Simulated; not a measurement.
# BPt: a trial structure relaxed, part 2 of 2

Aim: relax a trial structure of BPt and see where it ends.

DFT PBE, scalar-relativistic, plane waves, PAW. The steps go on from the part before.

**4. Final relaxation**

The end of the coarse run is made exact in the group found at a tolerance of 0.06 Å and reduced to its primitive cell.

The input, input.yaml:

```yaml
crystal:
  lattice:
    - [3.0443271283, 0.0, 0.0]
    - [0.0, 3.0443271283, 0.0]
    - [0.0, 0.0, 2.8472817802]
  atoms:
    - { symbol: B, position: [0.5, 0.5, 0.5] }
    - { symbol: Pt, position: [0.0, 0.0, 0.5] }
basis:
  ecutwfc: 420
kpoints:
  mp_grid: { grid: [18, 18, 20] }
hamiltonian:
  xc: pbe
scf:
  occupations: { method: gaussian, width: 0.1 }
output:
  forces: true
  stress: true
  eigenvalues: true
  write_density: true
  write_potential: true
  elf: true
  volumetric_format: npy
relax:
  adjacent_minimum: "off"
  f_tol: 0.01
  max_steps: 80
  cell: { stress_tol: 0.05 }
```

On the command line:

```bash
> dft run input.yaml --threads 1 --pin off --max-ram 2560MiB --backend cpu --events-out ev --progress --plain --runs-dir out
```

Output, cut to the lines that bear on the results:

```text
Warning: RAYON_NUM_THREADS=1 ignored (pool sized by the plan → 1); use --threads N
[...]
Pseudopotentials: kind: paw
Pseudopotential: B, paw, valence charge 3, recommended cutoff 420 eV (normal), B.paw
Pseudopotential: Pt, paw, valence charge 18, recommended cutoff 420 eV (normal), Pt.paw
Functional definition: PBE
[...]
Crystal: 2 atoms, lattice volume = 26.388 Å³
Basis set: ecut = 420 eV, 489 PW (Γ), exchange–correlation on 48×48×40 points (8 copies of the dense FFT grid, shifted against one another)
Bands: 15, of which v1, the nominal top of the filled ones, is band 11 counted from 1 (10 counted from 0)
Symmetry: 16 space group operations
Space group: P4/mmm (ITA 123), of the structure as read, at distance tolerance 3.0e-5 Å
k-points: 605 of 6480
[...]
SCF iter   1: F=—  HF=-12678.211512 eV  |F-HF|=—  |Δ(HF+E_count)|=         —  Δρ=6.39e-3  dr2=9.93e-3  ethr=1.77e-3  ⟨swp⟩=5.0  Hψ=42989  notcnv=0
[...]
--- Stress (GPa, compression-positive) ---
        0.010153       0.000000      -0.000000
        0.000000       0.010153      -0.000000
       -0.000000      -0.000000      -0.000800
  P = ⅓ Tr σ = 0.0065 GPa (0.065 kbar)
--- Band table (eV; the first three rows and the last of 605) ---
  k-point 0: bands = ["-83.3648", "-37.6716", "-37.6716", "-37.2938", "3.8444", "9.8979", "10.1562", "12.4724", "13.7757", "13.7757", "16.6402", "16.6402", "18.4670", "24.3348", "29.1309"]
[...]
--- Relaxed structure (4 steps of the walk, 4 accepted, 1 SCFs on fresh bases) ---
  F+E_penalty+E_count = -12678.21192020 eV   max|allowed force component| = 2.146e-28 eV/Å   (the final SCF, on the basis selected at the relaxed cell)
  cell:  # Å, volume = 26.6012 Å³
    - [3.0413520373636094, 2.461713202646694e-35, 0.0]
    - [2.461713202646694e-35, 3.0413520373636094, 0.0]
    - [0.0, 0.0, 2.875857996996092]
  atoms:
    - { symbol: B, position: [0.49999999999999994, 0.49999999999999994, 0.5000000000000001] }
    - { symbol: Pt, position: [-1.0348181149517007e-36, -4.6335139475449284e-38, 0.5000000000000001] }
```

Wall time 70 s (1 thread of Intel Xeon Platinum 8259CL at 2.50GHz (Skylake/Cascade Lake), shared host); peak memory 0.58 GiB.

The steps of the relaxation:

| step | energy from step 1 (eV/cell) | largest force component (eV/Å) | pressure (GPa) | volume (Å³) |
| --- | --- | --- | --- | --- |
| 1 | 0.0000 | 0.0000 | 0.29 | 26.39 |
| 2 | -0.0007 | 0.0000 | -0.50 | 26.70 |
| 3 | -0.0009 | 0.0000 | 0.13 | 26.59 |
| 4 | -0.0009 | 0.0000 | 0.00 | 26.60 |
| 5 | -0.0011 | 0.0000 | 0.01 | 26.60 |

Step 1 is the start. Step 5 repeats the geometry before it on a plane-wave basis chosen anew for that cell, so its energy need not be comparable with the rows above.

|  | before | after | change |
| --- | --- | --- | --- |
| a (Å) | 3.044 | 3.041 | -0.1 % |
| b (Å) | 3.044 | 3.041 | -0.1 % |
| c (Å) | 2.847 | 2.876 | +1.0 % |
| volume (Å³/atom) | 13.19 | 13.30 | +0.8 % |
| shortest distance (Å) | 2.153 | 2.151 | -0.1 % |
| space group (0.01 Å) | P4/mmm | P4/mmm | same |

Forces and stress were held to the start's 16 operations: a distortion of lower symmetry was not tested.

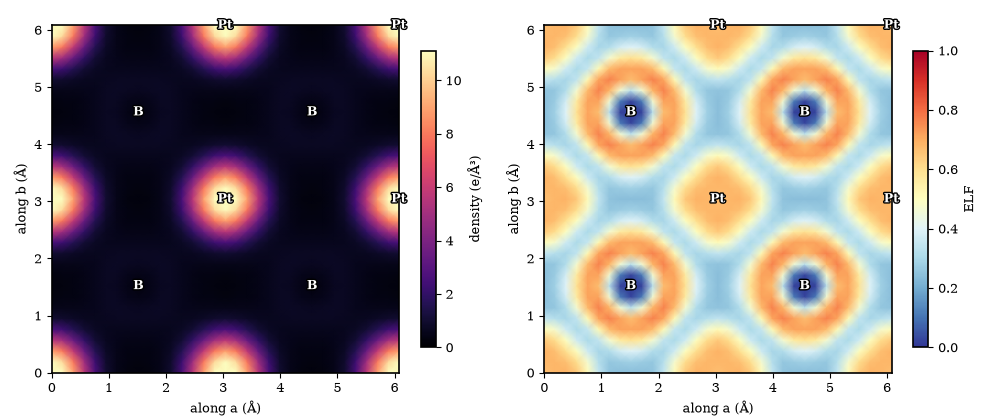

Density (left) and ELF (right) in a lattice plane of the grid's cell (edges 3.04 and 3.04 Å, at 0.500 of the third edge), which holds B and Pt. Only atoms in the plane are labelled. Both are smooth fields of the valence electrons: close to the nuclei they are not physical.

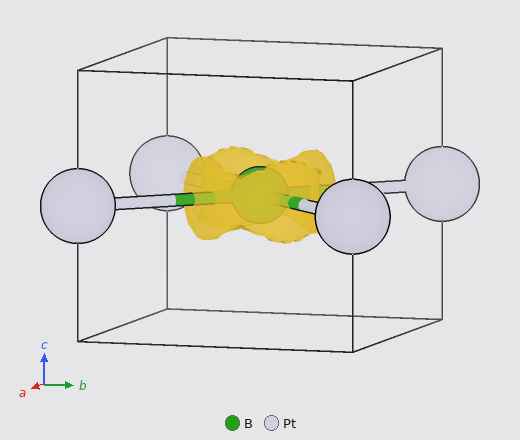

Surface of ELF = 0.71, drawn in one cell.

Maxima of ELF outside the ion cores: 0.77 on the B–Pt line, 0.7 Å from B.

**5. A run with other settings**

The input, input.yaml:

```yaml
crystal:
  lattice:
    - [3.0413520374, 0.0, 0.0]
    - [0.0, 3.0413520374, 0.0]
    - [0.0, 0.0, 2.875857997]
  atoms:
    - { symbol: B, position: [0.5, 0.5, 0.5] }
    - { symbol: Pt, position: [0.0, 0.0, 0.5] }
basis:
  ecutwfc: 420
kpoints:
  mp_grid: { grid: [18, 18, 20] }
hamiltonian:
  xc: pbe
scf:
  occupations: { method: gaussian, width: 0.1 }
  max_iter: 80
output:
  forces: true
  eigenvalues: true
  stress: true
total_charge: 6
```

On the command line:

```bash
> dft run input.yaml --threads 1 --pin off --max-ram 2560MiB --backend cpu --events-out ev --progress --plain --runs-dir out
```

Output, cut to the lines that bear on the results:

```text
Warning: RAYON_NUM_THREADS=1 ignored (pool sized by the plan → 1); use --threads N
[...]
Pseudopotentials: kind: paw
Pseudopotential: B, paw, valence charge 3, recommended cutoff 420 eV (normal), B.paw
Pseudopotential: Pt, paw, valence charge 18, recommended cutoff 420 eV (normal), Pt.paw
Functional definition: PBE
[...]
Crystal: 2 atoms, lattice volume = 26.601 Å³
Basis set: ecut = 420 eV, 489 PW (Γ), exchange–correlation on 48×48×40 points (8 copies of the dense FFT grid, shifted against one another)
Bands: 12, of which v1, the nominal top of the filled ones, is band 8 counted from 1 (7 counted from 0)
Symmetry: 16 space group operations
Space group: P4/mmm (ITA 123), of the structure as read, at distance tolerance 3.0e-5 Å
k-points: 605 of 6480
[...]
SCF iter   1: F=—  HF=-12830.959249 eV  |F-HF|=—  |Δ(HF+E_count)|=         —  Δρ=7.84e-1  dr2=1.58e2  ethr=1.77e-3  ⟨swp⟩=6.1  Hψ=57975  notcnv=0
[...]
SCF iter  11: F=-12750.553502 eV  HF=-12750.553502 eV  |F-HF|=4.76e-8  |Δ(HF+E_count)|=   3.61e-8  Δρ=1.98e-5  dr2=7.85e-8  ethr=6.01e-10  ⟨swp⟩=2.9  Hψ=25782  notcnv=0
[...]
SCF converged after 11 iterations
Free energy (F): -12750.553502 eV
[...]
E sigma→0 (E₀):  -12750.540976 eV
Entropy (-TS):   -0.025053 eV (-12.526 meV/atom)
Fermi energy:    9.186529 eV
[...]
--- Forces (eV/Å), atoms counted from 1 ---
  atom   1  B      0.00000000    -0.00000000     0.00000000
  atom   2  Pt     0.00000000     0.00000000     0.00000000
[...]
--- Stress (GPa, compression-positive) ---
      108.786935       0.000000       0.000000
        0.000000     108.786935       0.000000
        0.000000       0.000000     -41.992674
  P = ⅓ Tr σ = 58.5271 GPa (585.271 kbar)
--- Band table (eV; the first three rows and the last of 605) ---
  k-point 0: bands = ["-89.6781", "-43.8818", "-43.4447", "-43.4447", "5.2379", "7.7216", "8.6950", "9.0904", "9.9339", "9.9339", "17.7971", "17.7971"]
[...]
```

It took 20 s on 1 thread of Intel Xeon Platinum 8259CL at 2.50GHz (Skylake/Cascade Lake), shared host; peak memory 0.51 GiB.

**6. A look at that input**

This run ends as converged. It gives a pressure of 59 GPa, far from the sound run.

In the input, total_charge is 6. The typed charge changes the electron count, so this is no longer the system that was meant.

The way back: delete total_charge (the default then holds).

| run | ending | energy change | pressure (GPa) | gap (eV) | force (eV/Å) | cycles | time |
| --- | --- | --- | --- | --- | --- | --- | --- |
| step 4 | converged | - | 0.0 | 0.00 | 0.00 | - | 70 s |
| altered | converged | not comparable | 58.5 | 0.00 | 0.00 | 11 | 20 s |

Total energies don't compare across a change of charge; the pressure goes from 0.0 to 58.5 GPa. A charged periodic cell is neutralised by a uniform background, so its energy and pressure also depend on the cell's size.

**7. What came out**

The summary covers parts 1 to 2. Changes of volume or cell count from the first structure of part 1.

| quantity | value |
| --- | --- |
| symmetry at the end (tolerance 0.05 Å) | space group P4/mmm (No. 123) |
| conventional cell | a = 3.041 Å, b = 3.041 Å, c = 2.876 Å, α = 90.00°, β = 90.00°, γ = 90.00° |
| volume | 13.30 Å³/atom |
| energy over the elements | +0.36 eV/atom |
| gap on the mesh | none (metal) |

What this shows: The space group P4/mmm (No. 123) is kept, and the volume per atom grows by 14.7 % from the first guess. The formation energy is positive, so the separate elements lie lower. No finished test with a distortion of lower symmetry is shown, so the end may be a saddle point. The runs treat Pt without spin-orbit coupling.
